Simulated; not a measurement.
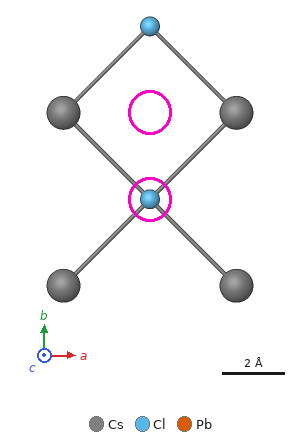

Perfect CsPbCl3. The picture is a ball-and-stick view of the atoms within 5.4 Å of one point, in a slice 3.4 Å thick across the line of sight, seen along the c axis.

These are results of DFT, PBEsol, PAW, plane waves, not measurements. Settings: plane-wave cutoff 420 eV; k-point mesh 1 × 1 × 1; mesh shifted by (0.25, 0.25, 0.25); no spin polarisation. Fermi-Dirac smearing of 0.01 eV. A uniform background neutralises the charged cell. The axes drawn are those of the host's conventional cell.

A chlorine atom is replaced by caesium and an extra chlorine atom is put between the host's atoms (an interstitial), the two sites 2.8 Å apart at the ringed places, in charge state +1. The supercell has 40 sites, and the atoms are relaxed at the host's cell.

### How do the neighbours respond?

In the host the Cl atom has 2 Pb at 2.81 Å; the Cs atom ends with 8 Cl at 3.32 to 3.61 Å, 2 Cs at 3.42 to 3.92 Å. The Cl atom starts at a place that has, in the undisturbed host, about 4 Cl at 2.81 Å, 2 Cs at 2.81 Å around it and ends with 2 Pb at 2.88 Å, 1 Cs at 3.36 Å. Of the host's atoms, a caesium atom moves furthest from its site, by 1.70 Å. The Cs atom itself moves about 2.98 Å from where it was put, the exact value depending on how a shift of the host is counted. The Cl atom itself moves about 2.73 Å from where it was put, the exact value depending on how a shift of the host is counted.

The relaxed defect, seen from the same direction:

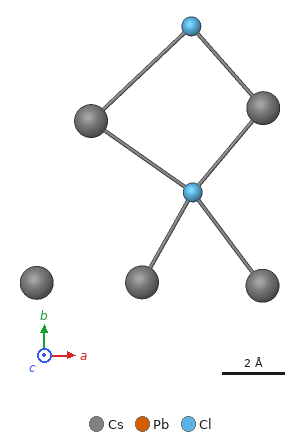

Limits of the set-up: the cell is charged, on a uniform background, and energies carry no finite-size correction.

Time and hardware: the PBEsol relaxation behind this (41 atoms in its input) took 5.2 min (wall time) on 7 threads of Arm Neoverse V2. Command: `dft run in.yaml --threads 7 --pin off --max-ram 13300MiB --runs-dir r --events-out ev --progress --plain`. The machine was shared, and the program was a development build.
